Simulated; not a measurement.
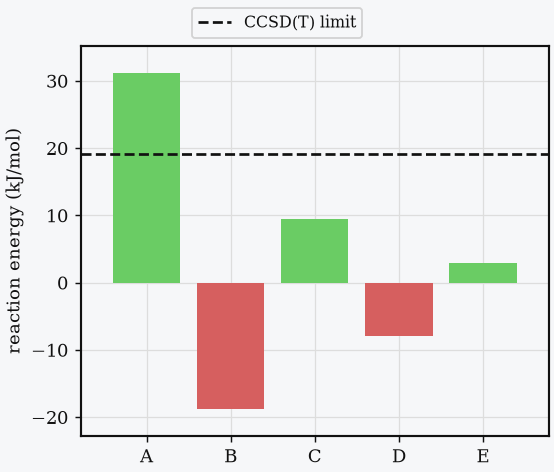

Electronic reaction energy of CH₆NPS (NCSP) + HF (F) → CH₄FN (NCF) + PH₃S (PS) (SMILES in brackets) at several levels (functionals in def2-TZVPP unless a basis is named), isolated molecules at PBE0-D4 triple-zeta geometries, minima by their frequencies, no zero-point or thermal terms. The line is frozen-core CCSD(T) at the basis limit (MP2 extrapolated from triple and quadruple zeta, plus CCSD(T) less MP2 in a smaller set). No dispersion term is added to BHLYP and revPBE. The limit lies 6.8 kJ/mol from CCSD(T)/def2-TZVPP, so the line itself is uncertain by a part of that.

Question: The letters stand for BHLYP, HF/def2-TZVPP, MP2/def2-limit, r2SCAN0-D4 and revPBE. Which is which?

Answer: A: MP2/def2-limit (31.2 kJ/mol); B: HF/def2-TZVPP (−18.8 kJ/mol); C: r2SCAN0-D4 (9.5 kJ/mol); D: BHLYP (−7.9 kJ/mol); E: revPBE (3.0 kJ/mol).

Caveats: one conformer of each flexible molecule.
